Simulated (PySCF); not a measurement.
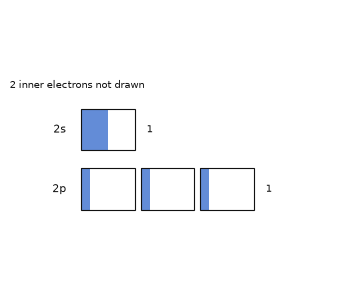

Figure 1. The outer shells of the nominal configuration: a box for each of the 2l + 1 orbitals, shaded by the share of the shell that is filled, with the electron count at the right.

## Atomic calculation for B⁺

- system: B⁺, configuration 1s2 2s1 2p1, multiplicity 3.
- method: unrestricted HSE06, def2-QZVPPD, non-relativistic, point nucleus (PySCF)

### The input
```python
from pyscf import gto, scf, dft, mp, cc
import basis_set_exchange as bse
mol = gto.M(atom="B 0 0 0", charge=1, spin=2, symmetry="D2h",
            basis=gto.basis.parse(bse.get_basis("def2-QZVPPD", elements=["B"], fmt="nwchem")))
mf = dft.UKS(mol, xc="HSE06")
mf.irrep_nelec = {'Ag': (2, 1), 'B2u': (1, 0)}
mf.kernel()
```

The script is an equivalent of what the driver set up; the driver started from orbitals of its own, so the log can be shorter than this script's would be, and it computed the properties (radii, ⟨L²⟩, response) afterwards. It held the occupations shell by shell, which the script's counts by irreducible representation don't always enforce.

### The program's output (extracts)
```
damping factor = 0
level_shift factor = 0
DIIS = <class 'pyscf.scf.diis.CDIIS'>
diis_start_cycle = 1
diis_space = 10
diis_damp = 0
SCF conv_tol = 1e-09
SCF conv_tol_grad = None
number electrons alpha = 3  beta = 1
XC functionals = HSE06
    J. Heyd, G. E. Scuseria, and M. Ernzerhof.,  J. Chem. Phys. 118, 8207 (2003)
    J. Heyd, G. E. Scuseria, and M. Ernzerhof.,  J. Chem. Phys. 124, 219906 (2006)
    A. V. Krukau, O. A. Vydrov, A. F. Izmaylov, and G. E. Scuseria.,  J. Chem. Phys. 125, 224106 (2006)
cycle= 1 E= -24.1611593997927  delta_E= -0.00192  |g|= 0.00653  |ddm|= 0.0564
cycle= 2 E= -24.1611692204377  delta_E= -9.82e-06  |g|= 0.000509  |ddm|= 0.00413
cycle= 3 E= -24.1611693344316  delta_E= -1.14e-07  |g|= 5.64e-05  |ddm|= 0.000507
cycle= 4 E= -24.1611693356294  delta_E= -1.2e-09  |g|= 3.13e-06  |ddm|= 5.09e-05
cycle= 5 E= -24.1611693356332  delta_E= -3.81e-12  |g|= 1.72e-07  |ddm|= 4.49e-06
converged SCF energy = -24.1611693356332  <S^2> = 2.0000057  2S+1 = 3.0000038
```

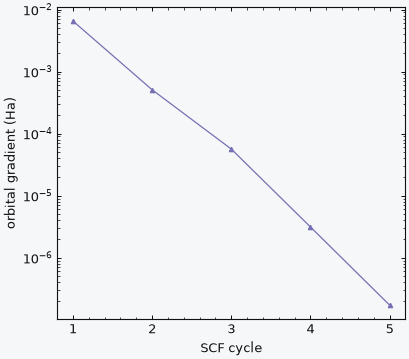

Figure 2. Convergence: orbital gradient against the SCF cycle. The residual falls at every step. It goes from 0.0065 to 1.7×10⁻⁷ in 5 steps.

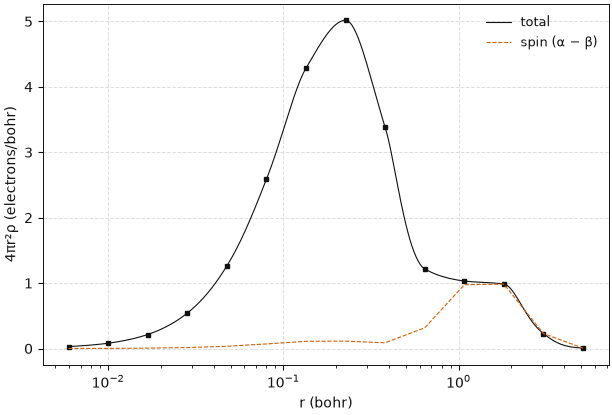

Figure 3. Spherically averaged radial density 4πr²ρ of the mean field and its spin part; markers are the stored points, which are sparse, and the line is a monotone interpolation between them. The largest stored value is 5.02 electrons/bohr at r = 0.23 bohr. Root-mean-square radii of the shells: 1s 0.382, 2s 1.91, 2p 1.97 bohr.

### Summary

```tsv
quantity	value
outcome	converged
total energy	−24.161169 hartree
kinetic energy	24.098781 hartree
⟨S²⟩	2.000
⟨L²⟩	2.00
SCF iterations	5
hardware	1 CPU thread, shared host
CPU time	0.91 s (integrals apart)
```

### Notes

This is not the ground configuration of the species.
